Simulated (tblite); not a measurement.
## Nudged elastic band of C$_{4}$H$_{10}$S

- system: C$_{4}$H$_{10}$S
- method: GFN2-xTB, R-SCC (tblite 0.8.0)

The geometry comes from this level: PBE0-D4/def2-TZVP.

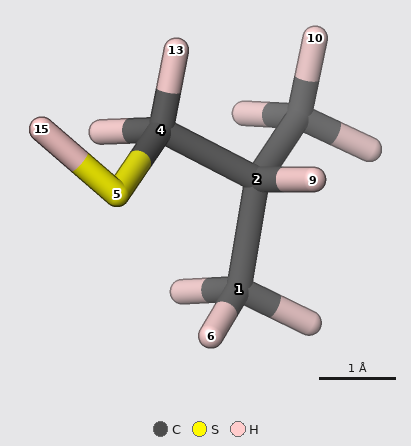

Figure 1. The structure as given in the input (stick view, seen at a tilt; atoms are numbered from 1 in the order of the input).

Results in brief:

```json
{"quantity": "outcome", "value": "converged"}
{"quantity": "hardware", "value": "1 thread of Intel Xeon @ 2.50GHz (Skylake/Cascade Lake), 189 GiB of memory available, shared host"}
{"quantity": "wall time", "value": "5.4 s (CPU time 3.2 s; the host was busy)"}
{"quantity": "peak memory", "value": "0.093 GiB"}
```

The input (run.py):
```python
import json
import numpy as np
from ase import Atom, Atoms
from tblite.ase import TBLite
from ase.units import Debye
from ase.optimize import BFGS
from ase.mep import NEB
from ase.optimize import MDMin

molecule = Atoms([
    Atom("C", (-1.056000, -0.674500, 0.878000)),
    Atom("C", (0.232300, -0.022700, 0.397700)),
    Atom("C", (1.263900, -1.075300, 0.015900)),
    Atom("C", (-0.002200, 0.908500, -0.785200)),
    Atom("S", (-1.078400, 2.294700, -0.308900)),
    Atom("H", (-1.799000, 0.064600, 1.183900)),
    Atom("H", (-1.499300, -1.281100, 0.081800)),
    Atom("H", (-0.862800, -1.330600, 1.729900)),
    Atom("H", (0.643000, 0.580300, 1.217100)),
    Atom("H", (2.207500, -0.619700, -0.294600)),
    Atom("H", (0.900500, -1.693400, -0.811100)),
    Atom("H", (1.472000, -1.739200, 0.858200)),
    Atom("H", (0.951100, 1.311200, -1.132100)),
    Atom("H", (-0.465300, 0.354500, -1.606500)),
    Atom("H", (-0.981000, 2.972600, -1.462400)),
])
start = molecule.get_positions()

molecule.calc = TBLite(
    method="GFN2-xTB",
    charge=0,
    multiplicity=1,
    accuracy=0.1,
    verbosity=0,
)
BFGS(molecule, logfile=None).run(fmax=0.01, steps=300)
end = molecule.copy()
ids, moving = [9, 2, 1, 0], [0, 3, 4, 5, 6, 7, 8, 12, 13, 14]
end.rotate_dihedral(*ids, 120, indices=moving)
end.calc = TBLite(method="GFN2-xTB", multiplicity=1, accuracy=0.1, verbosity=0)
BFGS(end, logfile=None).run(fmax=0.01, steps=300)
print(f"dihedral: start {molecule.get_dihedral(*ids):.1f}, end {end.get_dihedral(*ids):.1f} degrees")
images = [molecule]
span = (end.get_dihedral(*ids) - molecule.get_dihedral(*ids)) % 360
for n in range(1, 8):
    im = molecule.copy()
    im.rotate_dihedral(*ids, span * n / 8, indices=moving)
    im.calc = TBLite(method="GFN2-xTB", accuracy=0.1, verbosity=0)
    images.append(im)
images.append(end)
neb = NEB(images, k=0.1, climb=False, method="aseneb", remove_rotation_and_translation=True)
opt = MDMin(neb, logfile="-")
done = opt.run(fmax=0.05, steps=200)
e = np.array([im.get_potential_energy() for im in images])
print("converged:", done)
print("image  dihedral   E - E(start)/(eV)")
for n, im in enumerate(images):
    print(f"{n:4d} {im.get_dihedral(*ids):9.1f} {(e[n] - e[0]):14.5f}")
print(f"barrier forward {(e.max() - e[0]):.5f}, backward {(e.max() - e[-1]):.5f} eV")
json.dump(dict(energy=molecule.get_potential_energy(), forces=molecule.get_forces().tolist(), dipole=molecule.get_dipole_moment().tolist(), charges=molecule.get_charges().tolist(),
               symbols=molecule.get_chemical_symbols(), start=start.tolist(), final=molecule.positions.tolist(), success=bool(done), scan_energies=e.tolist(), frames=[im.positions.tolist() for im in images]), open("results.json", "w"))
```

Run as:
```bash
python run.py
```

The program's output:
```
dihedral: start 181.6, end 301.6 degrees
       Step     Time          Energy          fmax
MDMin:    0 18:10:41     -459.964700        0.247935
MDMin:    1 18:10:41     -459.966525        0.126842
MDMin:    2 18:10:41     -459.968035        0.186684
MDMin:    3 18:10:41     -459.967404        0.360609
MDMin:    4 18:10:41     -459.969031        0.210856
MDMin:    5 18:10:41     -459.969769        0.102993
MDMin:    6 18:10:41     -459.970026        0.048990
converged: True
image  dihedral   E - E(start)/(eV)
   0     181.6        0.00000
   1     196.5        0.01598
   2     211.5        0.05593
   3     226.5        0.09611
   4     241.6        0.11356
   5     256.6        0.09839
   6     271.6        0.05905
   7     286.5        0.01815
   8     301.6       -0.00002
barrier forward 0.11356, backward 0.11359 eV
```

The last band as extended XYZ (Å, eV, eV/Å):
```
15
Properties=species:S:1:pos:R:3 image=0 energy=-460.08359
C    -1.0564   -0.6794    0.8624
C     0.2441   -0.0263    0.4042
C     1.2755   -1.0852    0.0198
C    -0.0034    0.8987   -0.7817
S    -1.0439    2.3271   -0.2783
H    -1.7882    0.0784    1.1325
H    -1.4722   -1.2948    0.0668
H    -0.8792   -1.3089    1.7306
H     0.6448    0.5759    1.2272
H     2.2137   -0.6236   -0.2802
H     0.9078   -1.6897   -0.8069
H     1.4717   -1.7407    0.8645
H     0.9359    1.3046   -1.1576
H    -0.5231    0.3724   -1.5834
H    -1.0011    2.9414   -1.4581
15
Properties=species:S:1:pos:R:3 image=1 energy=-460.06761
C    -1.0400   -0.6663    0.8928
C     0.2514   -0.0192    0.4011
C     1.2781   -1.0834    0.0121
C    -0.0180    0.8876   -0.7944
S    -1.0517    2.3227   -0.2964
H    -1.7675    0.0952    1.1640
H    -1.4690   -1.2959    0.1155
H    -0.8450   -1.2807    1.7682
H     0.6645    0.5950    1.2090
H     2.2754   -0.6555   -0.0582
H     1.0238   -1.5246   -0.9496
H     1.2968   -1.8749    0.7565
H     0.9143    1.2857   -1.1957
H    -0.5540    0.3474   -1.5762
H    -1.0327    2.9169   -1.4869
15
Properties=species:S:1:pos:R:3 image=2 energy=-460.02766
C    -1.0236   -0.6519    0.9229
C     0.2582   -0.0123    0.3971
C     1.2814   -1.0831    0.0048
C    -0.0343    0.8760   -0.8068
S    -1.0604    2.3178   -0.3133
H    -1.7470    0.1129    1.1958
H    -1.4653   -1.2947    0.1637
H    -0.8105   -1.2514    1.8043
H     0.6822    0.6165    1.1881
H     2.2973   -0.7299    0.1619
H     1.1711   -1.3533   -1.0434
H     1.1356   -1.9788    0.6020
H     0.8901    1.2679   -1.2319
H    -0.5843    0.3222   -1.5696
H    -1.0643    2.8920   -1.5137
15
Properties=species:S:1:pos:R:3 image=3 energy=-459.98748
C    -1.0061   -0.6371    0.9529
C     0.2650   -0.0053    0.3924
C     1.2843   -1.0837   -0.0021
C    -0.0518    0.8639   -0.8194
S    -1.0699    2.3124   -0.3297
H    -1.7257    0.1306    1.2273
H    -1.4608   -1.2917    0.2114
H    -0.7750   -1.2231    1.8388
H     0.7004    0.6392    1.1644
H     2.2762   -0.8397    0.3681
H     1.3402   -1.1846   -1.0838
H     0.9948   -2.0459    0.4104
H     0.8644    1.2507   -1.2666
H    -0.6141    0.2970   -1.5635
H    -1.0957    2.8674   -1.5388
15
Properties=species:S:1:pos:R:3 image=4 energy=-459.97003
C    -0.9870   -0.6224    0.9823
C     0.2722    0.0014    0.3870
C     1.2858   -1.0838   -0.0085
C    -0.0697    0.8507   -0.8321
S    -1.0795    2.3059   -0.3457
H    -1.7029    0.1484    1.2582
H    -1.4553   -1.2879    0.2588
H    -0.7387   -1.1960    1.8717
H     0.7209    0.6611    1.1383
H     2.2117   -0.9765    0.5493
H     1.5206   -1.0265   -1.0690
H     0.8809   -2.0719    0.1920
H     0.8377    1.2332   -1.3006
H    -0.6434    0.2716   -1.5575
H    -1.1268    2.8425   -1.5623
15
Properties=species:S:1:pos:R:3 image=5 energy=-459.98520
C    -0.9666   -0.6081    1.0108
C     0.2798    0.0076    0.3812
C     1.2854   -1.0825   -0.0150
C    -0.0871    0.8366   -0.8446
S    -1.0888    2.2985   -0.3612
H    -1.6785    0.1661    1.2876
H    -1.4485   -1.2842    0.3061
H    -0.7019   -1.1693    1.9033
H     0.7439    0.6803    1.1114
H     2.1062   -1.1314    0.6948
H     1.7017   -0.8865   -1.0004
H     0.8004   -2.0547   -0.0419
H     0.8107    1.2143   -1.3347
H    -0.6723    0.2461   -1.5510
H    -1.1582    2.8170   -1.5847
15
Properties=species:S:1:pos:R:3 image=6 energy=-460.02454
C    -0.9456   -0.5940    1.0381
C     0.2876    0.0134    0.3755
C     1.2842   -1.0800   -0.0219
C    -0.1035    0.8219   -0.8564
S    -1.0973    2.2905   -0.3767
H    -1.6529    0.1842    1.3156
H    -1.4406   -1.2810    0.3534
H    -0.6647   -1.1416    1.9341
H     0.7678    0.6965    1.0853
H     1.9664   -1.2959    0.7955
H     1.8731   -0.7722   -0.8830
H     0.7587   -1.9962   -0.2796
H     0.7843    1.1932   -1.3692
H    -0.7009    0.2206   -1.5429
H    -1.1902    2.7906   -1.6063
15
Properties=species:S:1:pos:R:3 image=7 energy=-460.06544
C    -0.9246   -0.5797    1.0645
C     0.2952    0.0190    0.3701
C     1.2831   -1.0770   -0.0296
C    -0.1190    0.8073   -0.8673
S    -1.1056    2.2825   -0.3922
H    -1.6269    0.2029    1.3424
H    -1.4318   -1.2781    0.4009
H    -0.6271   -1.1119    1.9643
H     0.7905    0.7108    1.0607
H     1.8008   -1.4624    0.8448
H     2.0266   -0.6912   -0.7240
H     0.7600   -1.9010   -0.5094
H     0.7582    1.1702   -1.4036
H    -0.7297    0.1954   -1.5323
H    -1.2234    2.7632   -1.6275
15
Properties=species:S:1:pos:R:3 image=8 energy=-460.08361
C    -0.9035   -0.5645    1.0902
C     0.3022    0.0250    0.3643
C     1.2834   -1.0741   -0.0391
C    -0.1350    0.7942   -0.8770
S    -1.1147    2.2758   -0.4082
H    -1.6009    0.2221    1.3691
H    -1.4222   -1.2748    0.4491
H    -0.5889   -1.0804    1.9940
H     0.8104    0.7242    1.0376
H     1.6163   -1.6208    0.8394
H     2.1567   -0.6528   -0.5323
H     0.8073   -1.7758   -0.7211
H     0.7320    1.1458   -1.4367
H    -0.7589    0.1708   -1.5186
H    -1.2577    2.7351   -1.6490
```
